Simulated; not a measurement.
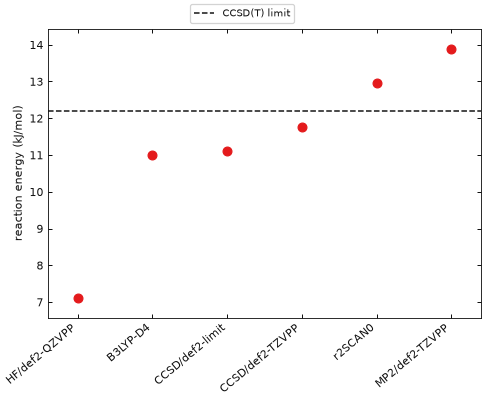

Electronic reaction energy of CH₇BOSi (COB[SiH3]) + CH₆OSi (C[SiH2]O) → CH₉BOSi₂ (C[SiH2]OB[SiH3]) + CH₄O (CO) (SMILES in brackets) at several levels (functionals in def2-TZVPP unless a basis is named), isolated molecules at PBE0-D4 triple-zeta geometries, minima by their frequencies, no zero-point or thermal terms. The line is frozen-core CCSD(T) at the basis limit (MP2 extrapolated from triple and quadruple zeta, plus CCSD(T) less MP2 in a smaller set). No dispersion term is added to r2SCAN0. The distance of CCSD/def2-TZVPP and MP2/def2-TZVPP to the limit includes basis error.

Question: What do zero-point energy and temperature add?

Answer: Zero-point change −0.2 kJ/mol; at 298.15 K and 1 bar the CCSD(T) limit plus thermal terms gives an enthalpy of reaction of 13.1 and a free energy of 11.7 kJ/mol (harmonic PBE0-D4 modes, ideal gas).

Question: Which level comes closest to the line (CCSD(T) limit), and which misses most?

Answer: Closest CCSD/def2-TZVPP (11.8 kJ/mol), against 12.2 kJ/mol; farthest HF/def2-QZVPP (7.1 kJ/mol).

Caveats: one conformer of each flexible molecule.
